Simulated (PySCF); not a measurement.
CH5Al: single-point calculation

System: CH5Al.
Method: RPA (PBE)/STO-6G, RKS (PySCF 2.14.0).

A bond length was changed on purpose from its optimised value.

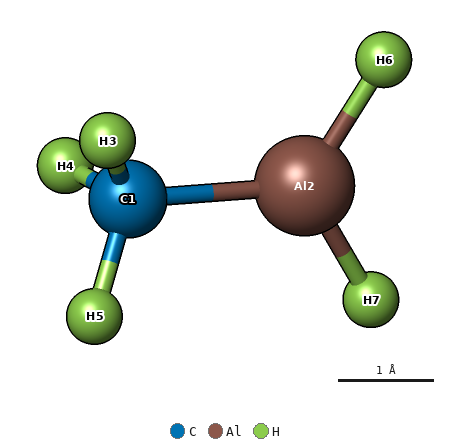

**Figure 1.** The input geometry (ball-and-stick view, seen at a tilt; atoms are numbered from 1 in the order of the input). Sticks mark near contacts. Bond lengths as drawn: Al–C 1.95 Å, Al–H 1.59 Å and C–H 1.09 to 1.31 Å.

### Input file (calc.py)
```python
from pyscf import gto, dft
from pyscf.gw.rpa import RPA

system = gto.M(
    atom=[
    ('C', (-0.576861, -0.549641, -0.255495)),
    ('Al', (0.434539, 0.924259, 0.524705)),
    ('H', (-1.191461, -1.073641, 0.480805)),
    ('H', (-1.262761, -0.160441, -1.018195)),
    ('H', (0.193400, -1.425500, -0.855600)),
    ('H', (-0.112361, 1.695259, 1.803405)),
    ('H', (1.806439, 1.397559, -0.125395)),
],
    basis='sto-6g',
    verbose=3,
    max_memory=1860,
)

mf = dft.RKS(system, xc='pbe')
mf.grids.level = 5
mf.conv_tol = 1e-10
mf.kernel()
if not mf.converged:
    mf = mf.newton().run(mf.mo_coeff, mf.mo_occ)

rpa = RPA(mf, frozen=6)
rpa.kernel()
e_exx = mf.to_hf().energy_tot(mf.make_rdm1())
energy = e_exx + rpa.e_corr
print(f'total energy: {energy:.8f} hartree')
```

Launch command:
```bash
OMP_NUM_THREADS=1 python calc.py
```

### The program's output
```
converged SCF energy = -282.258946999489

WARN: Even tempered Gaussians are generated as DF auxbasis for  C H Al

E(RPA) = -281.830750644181  E_corr = -0.201895526292788  E_hf = -281.628855117888
total energy: -281.82868983 hartree
```

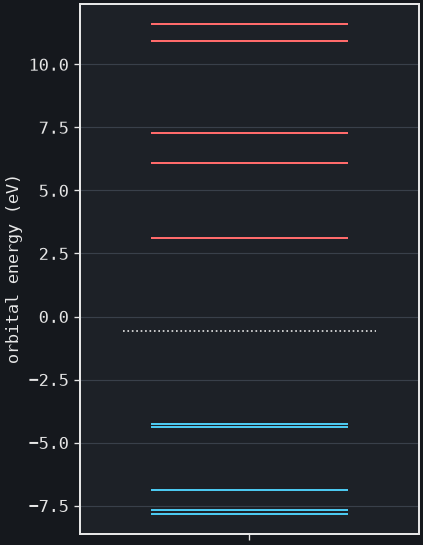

**Figure 2.** Orbital energies near the frontier (SCF reference); the dotted line parts filled from empty levels, and levels within 0.02 eV of each other stand side by side. Highest filled −4.27 eV, lowest empty 3.10 eV, 7.37 eV apart.

### Key numbers

- outcome: converged
- total energy: −281.828690 hartree
- SCF energy: −282.258947 hartree
- correlation energy: −0.201896 hartree
- basis functions: 19
- HOMO of the SCF reference: −4.27 eV
- LUMO of the SCF reference: 3.10 eV
- hardware: 1 thread of Arm Neoverse V1, 24 GiB of memory available, shared host
- wall time: 3.9 s
- peak memory: 0.2 GiB
